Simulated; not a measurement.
**ClFH4SSn2: density, localisation and related maps**

```xyz
9

F    -0.2755   -1.2810    2.2045
Sn   -0.6526    0.3589    1.2403
Cl    1.2581    1.6941    1.6751
S     1.1021    1.7747   -1.9996
Sn   -0.3373   -0.0721   -1.4705
H    -1.9364    1.0771    2.1378
H     0.4100   -1.6043   -1.6923
H     1.4877    1.8543   -0.6742
H    -1.8024    0.0706   -2.3529
```

Core potentials replace the inner electrons of Sn.

Method: RKS LDA/def2-SVP.

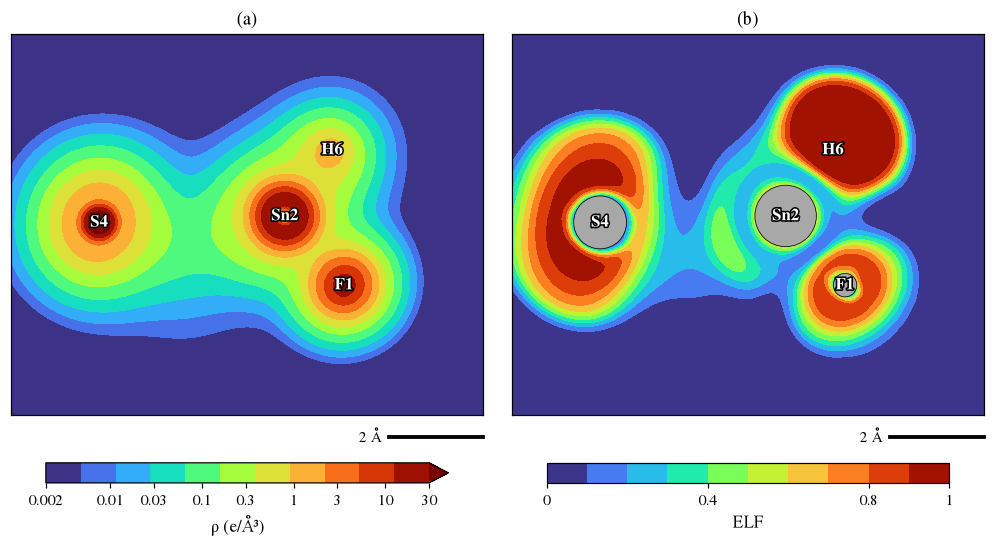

Figure 1. (a) electron density; (b) ELF on the plane of atoms F1, Sn2 and H6. Grey discs cover the atomic cores in the ELF map.

What does the map show?

Answer.
- Atoms in the plane: F, Sn, S and H.
- Sn–F (1.94 Å): ρ is about 0.74 e/Å³ halfway; the ELF peaks at about 0.80 in the valence shell of F, 0.5 Å from its nucleus, and drops to about 0.10 between the two atoms.
- Sn–H (1.72 Å): the density is about 1.1 e/Å³ at the midpoint; the ELF climbs to about 1 towards the hydrogen.
- The ELF also peaks beside F1 and S4, away from the bonds: lone-pair regions.

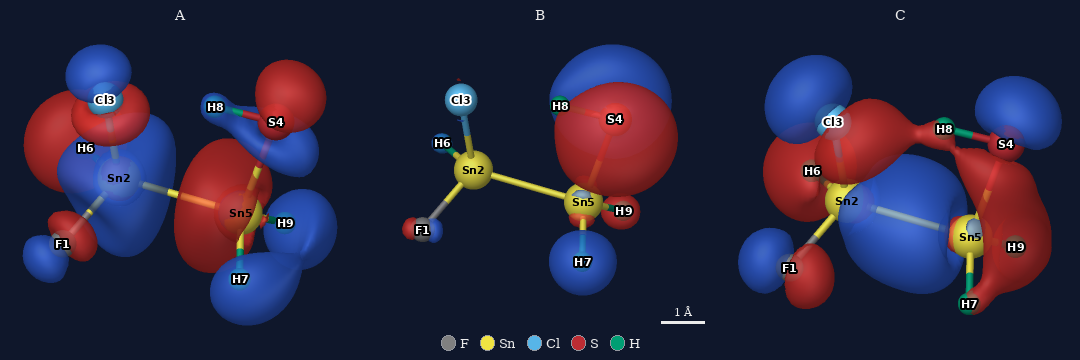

Figure 2. Three frontier orbitals at ±0.08 Å⁻³ᐟ² (red and blue are the two phases), in no order.

Order the three orbitals by energy and name them.

Answer. C is the HOMO−1 (−7.30 eV). It lies mainly on Sn5 (about 20 %), Cl3 (about 20 %), Sn2 (about 20 %), F1 (about 10 %), S4 (about 10 %) and H6 (about 10 %). B is the HOMO (−6.21 eV). Its weight (Hirshfeld) is mainly on S4 (about 80 %) and Sn5 (about 10 %); largely a lone pair of S4. A is the LUMO (−2.77 eV). It lies mainly on Sn5 (about 25 %), Sn2 (about 25 %), H6 (about 15 %), S4 (about 10 %), Cl3 (about 5 %) and F1 (about 5 %).

What is the HOMO–LUMO gap?

Answer. 3.44 eV between the orbital energies.

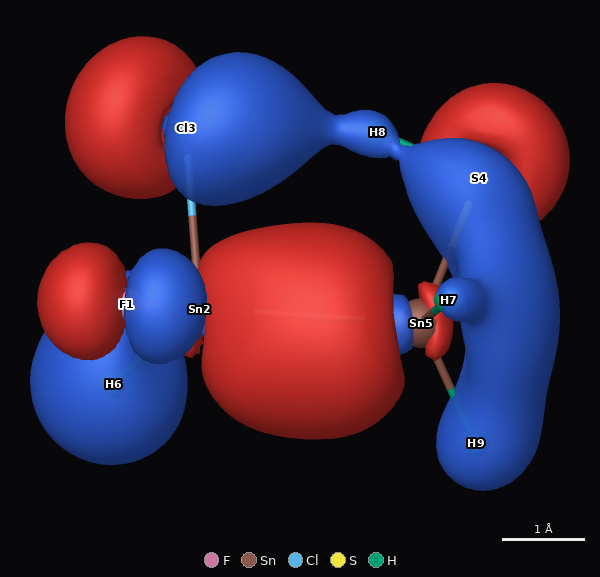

Figure 3. The HOMO−1 at ±0.08 Å⁻³ᐟ² (blue and red are the two phases), seen at a tilt.

Where does this orbital lie, and at what energy?

Answer. It lies mainly on Sn5 (about 20 %), Cl3 (about 20 %), Sn2 (about 20 %), F1 (about 10 %), S4 (about 10 %) and H6 (about 10 %). Its energy is −7.30 eV.

The LDA/def2-SVP relaxation behind this (9 atoms in its input) took 87 s of wall time on 2 threads of Intel Xeon Platinum 8259CL (Skylake/Cascade Lake), with a peak memory of 0.28 GiB. Command: `dft run input.yaml --threads 2 --pin off --max-ram 3072MiB --backend cpu --events-out ev --progress --plain --runs-dir out`. The host was shared with other jobs. The program was a development build.
